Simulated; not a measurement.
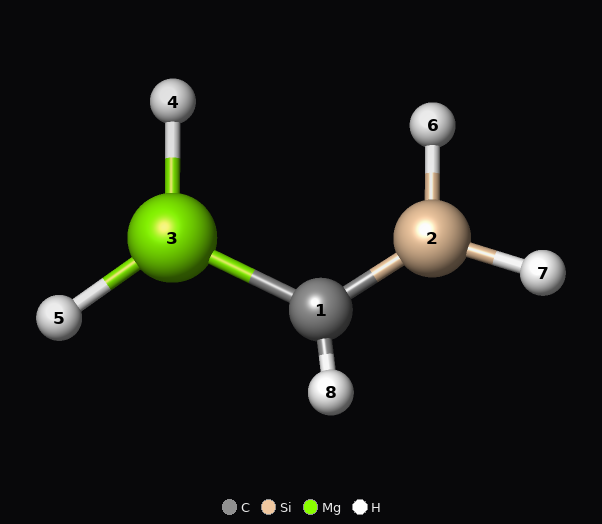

Atoms carry their numbers in the input. The species has charge −1 and is a spin singlet. The computed structure is the end point of a PBE-D4/def2-SVPD optimisation. No frequency run is at hand to confirm it as a minimum.

Which atoms are bonded, and how long are the bonds?

| bond | length (Å) |
| --- | --- |
| C1–Si2 | 1.727 |
| C1–Mg3 | 2.180 |
| C1–H8 | 1.110 |
| Si2–H6 | 1.505 |
| Si2–H7 | 1.526 |
| Mg3–H4 | 1.802 |
| Mg3–H5 | 1.809 |

The calculation behind this (8 atoms in its input) took 51 s on 2 threads of Arm Neoverse V1. The host was shared with other jobs. The program was a development build.
